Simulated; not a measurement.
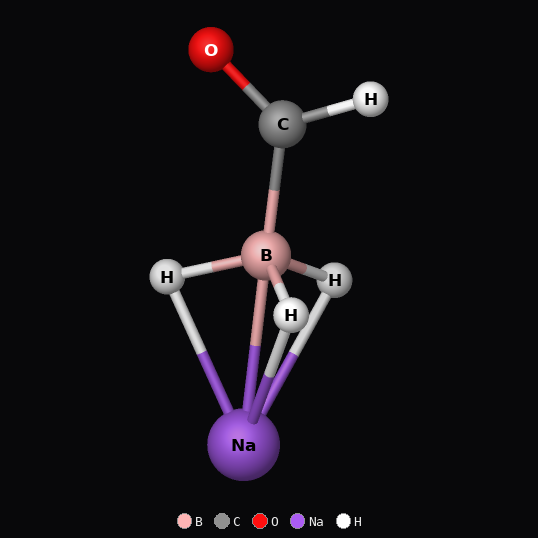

The geometry was computed by an optimisation with PBE0-D4/def2-TZVP. No frequency run is at hand to confirm it as a minimum.

Count the atoms of each element.

Answer. CH₄BNaO, 8 atoms: 1 carbon, 4 hydrogen, 1 boron, 1 sodium and 1 oxygen.

How many atoms are distinct by symmetry?

Answer. 7: 1 B, 1 C, 1 O, 1 Na, 1 H, 2 H, 1 H.

The parts below concern this one geometry. Atoms keep their numbers from picture to picture.

Geometry

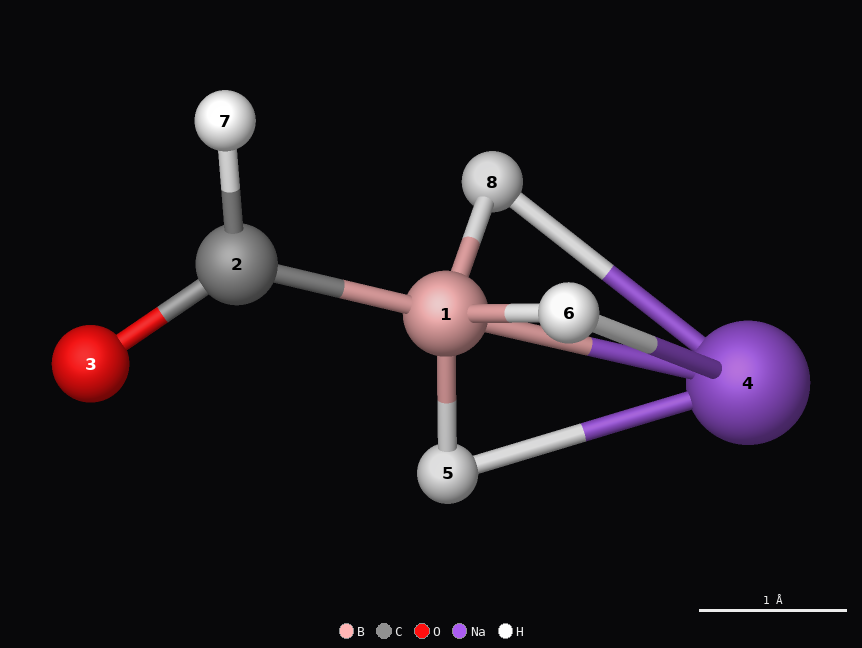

The atoms are numbered. No frequency run is at hand to confirm it as a minimum.

List the bonds and their lengths.

```tsv
bond	length (Å)
B1–C2	1.593
B1–Na4	2.297
B1–H5	1.236
B1–H6	1.241
B1–H8	1.241
C2–O3	1.211
C2–H7	1.125
Na4–H5	2.167
Na4–H6	2.227
Na4–H8	2.227
```

Charges

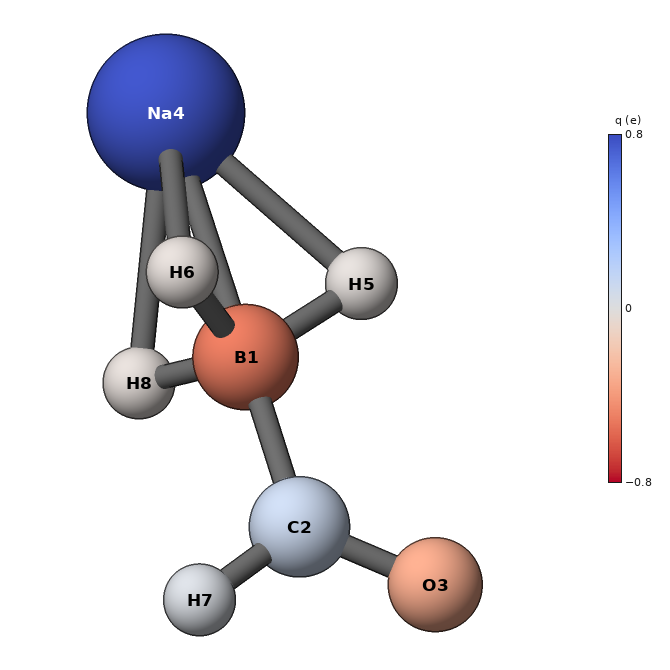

Atoms are coloured by their Mulliken charges. No frequency run is at hand to confirm it as a minimum. Method: RKS PBE0-D4/def2-TZVP.

Which atom carries the highest charge (most positive or least negative)?

Answer. Na4 (0.77 e).

And the lowest?

Answer. B1 (−0.50 e).

List the Mulliken charges.

| atom | value (e) |
| --- | --- |
| B1 | −0.50 |
| C2 | 0.10 |
| O3 | −0.32 |
| Na4 | 0.77 |
| H5 | −0.02 |
| H6 | −0.03 |
| H7 | 0.03 |
| H8 | −0.03 |

Dipole moment

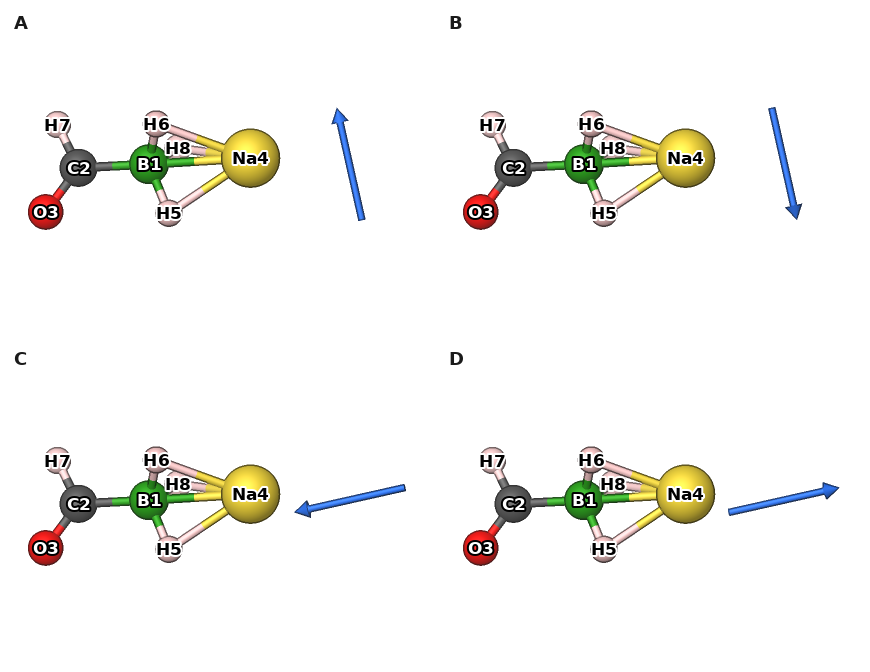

The same molecule four times, each with an arrow. No frequency run is at hand to confirm it as a minimum. Method: RKS PBE0-D4/def2-TZVP.

Which arrow points along the dipole moment, from the negative to the positive end?

Answer. D. The dipole moment is 10.80 D; it points from the side of O3 to the side of Na4 (the outermost atoms at the two ends).

Electronic properties

No frequency run is at hand to confirm it as a minimum. Method: RKS PBE0-D4/def2-TZVPP.

What is the HOMO–LUMO gap?

Answer. 3.46 eV.

Give the HOMO energy (Kohn–Sham orbital) at this level.

Answer. −5.28 eV.

What is the dispersion correction?

Answer. −9.8 kJ/mol.

Mulliken values depend strongly on the basis set and can even reverse the polarity of a bond.

Wall times with 8 atoms in the input: PBE0-D4/def2-TZVPP, 3 s; PBE0-D4/def2-TZVP, 24 s. They ran on 2 threads of Arm Neoverse V2. Launch command: `dft run in.yaml --threads 2 --pin off --events-out ev --progress --plain --max-ram 4352MiB`. The times give a sense of scale, and aren't a controlled comparison. The hosts were shared, and the program was a development build.
